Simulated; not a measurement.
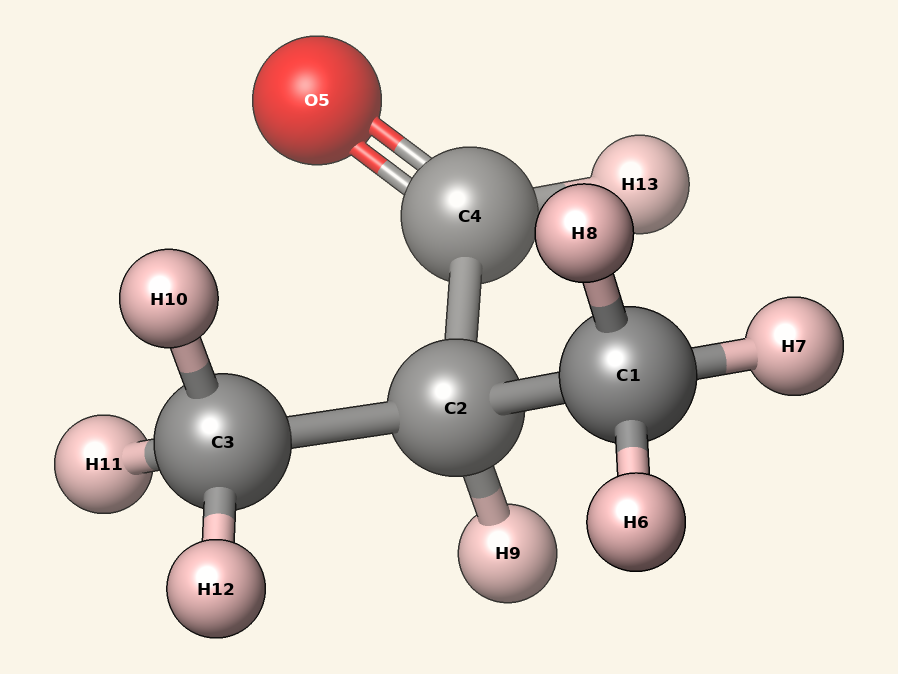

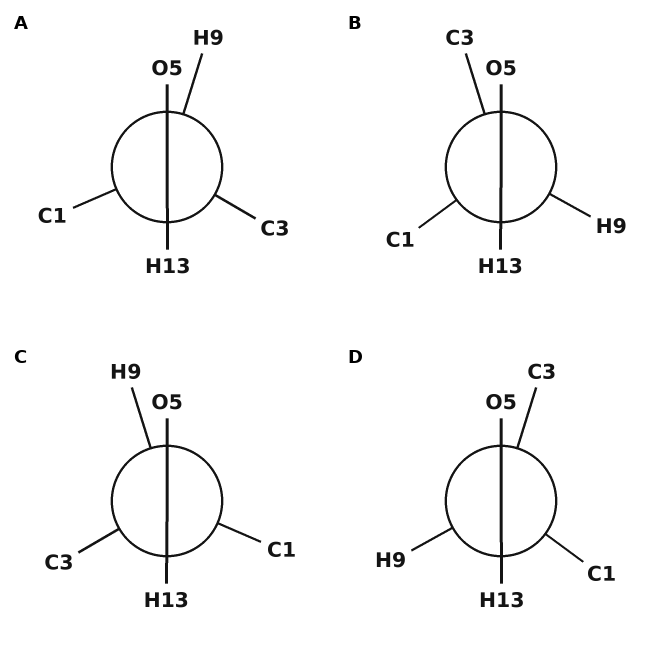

Atoms fade into the background with distance from the viewer. Bonds that would overlap in a projection are set slightly apart. Computed geometry: PBE0-D4/def2-TZVP optimisation.

Which Newman projection shows the view along C4–C2, with C4 in front?

Answer. B. The torsion angle O5–C4–C2–C1 is −126°, anticlinal.

Run time: a run of the PBE0-D4/def2-TZVP relaxation behind this (13 atoms in its input) took 29 s of wall time on 4 threads of Intel Xeon Platinum 8375C. The host was shared, and the program was a development build.
